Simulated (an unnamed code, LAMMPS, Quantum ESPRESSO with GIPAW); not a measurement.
# From 11B NMR to local structure in B16K2O25

The model is a borate glass of 43 atoms, B16K2O25, relaxed by DFT. Its 11B parameters were calculated by GIPAW (PBE, shifts against BF3·OEt2), field gradients by PAW.

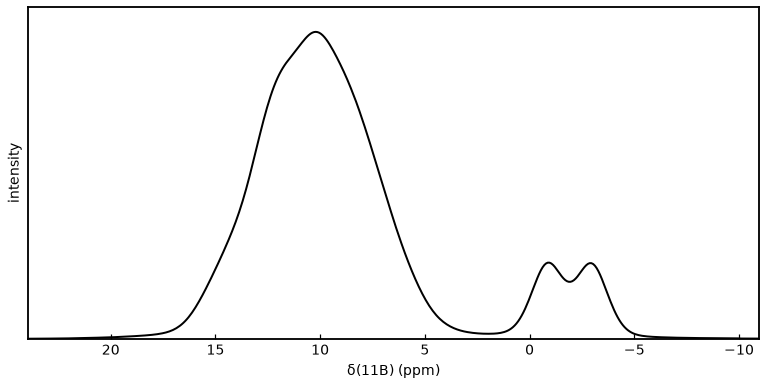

Simulated spectrum: 11B fast MAS, 18.8 T (256.9 MHz), central transition to second order, lines broadened by 1.8 ppm; rigid lattice, with dipolar and J couplings and satellite transitions left out. Well-separated maxima, weaker and overlapping ones left out (ppm: height): 10.2: 1.00, -0.9: 0.25, -2.9: 0.25.

| line | δ_iso (ppm) | span on the shift scale (ppm) | \|C_Q\| (MHz) | η_Q |
| --- | --- | --- | --- | --- |
| 1 | 16.4 | 25.6 | 2.74 | 0.33 |
| 2 | 16.0 | 39.6 | 2.54 | 0.48 |
| 3 | 14.9 | 19.8 | 2.42 | 0.38 |
| 4 | 14.0 | 12.9 | 2.56 | 0.12 |
| 5 | 13.7 | 12.9 | 2.55 | 0.05 |
| 6 | 13.3 | 33.1 | 2.30 | 0.46 |
| 7 | 12.9 | 11.0 | 2.48 | 0.07 |
| 8 | 12.8 | 20.8 | 2.55 | 0.12 |
| 9 | 11.7 | 10.2 | 2.38 | 0.19 |
| 10 | 11.5 | 36.3 | 2.38 | 0.35 |
| 11 | 11.2 | 15.0 | 2.42 | 0.08 |
| 12 | 10.3 | 41.3 | 2.24 | 0.50 |
| 13 | 9.6 | 19.3 | 2.21 | 0.22 |
| 14 | 8.2 | 30.4 | 2.13 | 0.39 |
| 15 | -0.8 | 7.0 | 0.23 | 0.36 |
| 16 | -2.9 | 4.6 | 0.20 | 0.93 |

Q: Sort the B atoms by their surroundings.

In the model: B[3]: lines 1, 2, 3, 4, 5, 6, 7, 8, 9, 10, 11, 12, 13, 14; B[4]: lines 15, 16. The classes stand apart in shift or in quadrupolar coupling.

| atom | surroundings | further | mean bond (Å) | bridge angle (°) | δ_iso (ppm) |
| --- | --- | --- | --- | --- | --- |
| B6 | B[3] | next 3 B | 1.377 | 131 | 16.4 |
| B5 | B[3] | next 3 B | 1.381 | 124 | 16.0 |
| B15 | B[3] | next 3 B | 1.378 | 130 | 14.9 |
| B13 | B[3] | next 3 B | 1.375 | 133 | 14.0 |
| B14 | B[3] | next 3 B | 1.374 | 126 | 13.7 |
| B16 | B[3] | next 3 B | 1.376 | 134 | 13.3 |
| B8 | B[3] | next 3 B | 1.377 | 137 | 12.9 |
| B1 | B[3] | next 3 B | 1.374 | 137 | 12.8 |
| B11 | B[3] | next 3 B | 1.372 | 141 | 11.7 |
| B10 | B[3] | next 3 B | 1.377 | 136 | 11.5 |
| B4 | B[3] | next 3 B | 1.378 | 133 | 11.2 |
| B7 | B[3] | next 3 B | 1.377 | 140 | 10.3 |
| B3 | B[3] | next 3 B | 1.374 | 143 | 9.6 |
| B2 | B[3] | next 3 B | 1.375 | 141 | 8.2 |
| B9 | B[4] | next 4 B | 1.479 | 127 | -0.8 |
| B12 | B[4] | next 4 B | 1.480 | 138 | -2.9 |

Higher coordination shields B: the mean shift drops by 14 ppm for each further neighbour. Planar BO3 has the far larger coupling (P_Q 2.5 against 0.2 MHz), which broadens its line and pulls it towards the narrow BO4 line, the more so the weaker the magnet. Over the 14 sites of class B[3], δ_iso falls with the mean bridging angle, by 0.33 ppm for each degree (correlation -0.79). A cell this small, quenched at 100 K/ps, samples local units but gives no reliable shares of them. Strain and the lack of motion tend to raise the couplings of tetrahedral and modifier sites above measured ones. The response used a single k-point, (¼, ¼, ¼). In tests on three oxide cells of about 25 atoms that left errors of 1 to 3.5 ppm on Si and Al, under 1 ppm on B, Li and H and 5 to 12 ppm on O (r.m.s., against a shifted 2×2×2 mesh); other nuclei were not tested. Spans missed by up to 10 ppm on Si and Al and by tens of ppm on O, so none are given for anions. The reference line of 11B has a scatter of 0.19 ppm.

Measured cost of this study's runs, whether or not they are used above (PBE, K2B16O25, 43 atoms), on shared hosts:

| program | run | k-mesh | cutoff | hardware | wall time |
| --- | --- | --- | --- | --- | --- |
| unnamed code | SCF and fields at the nuclei | 2×2×2 | 420 eV | 4 threads of Arm Neoverse V1 | 27 s |

Each time is that of one step. Some steps read the files of earlier runs, which need not all be listed here.

[Hosts, paths, dates, database ids (printed as entryN), source tags and the programs' standing remarks are cut or masked in the printed files.]

[Where a shifted k mesh is named, it is that of the shielding runs; field gradients and relaxations by the unnamed code can have run on the unshifted mesh.]

[This study's Quantum ESPRESSO runs used a patched development version (8.0dev).]
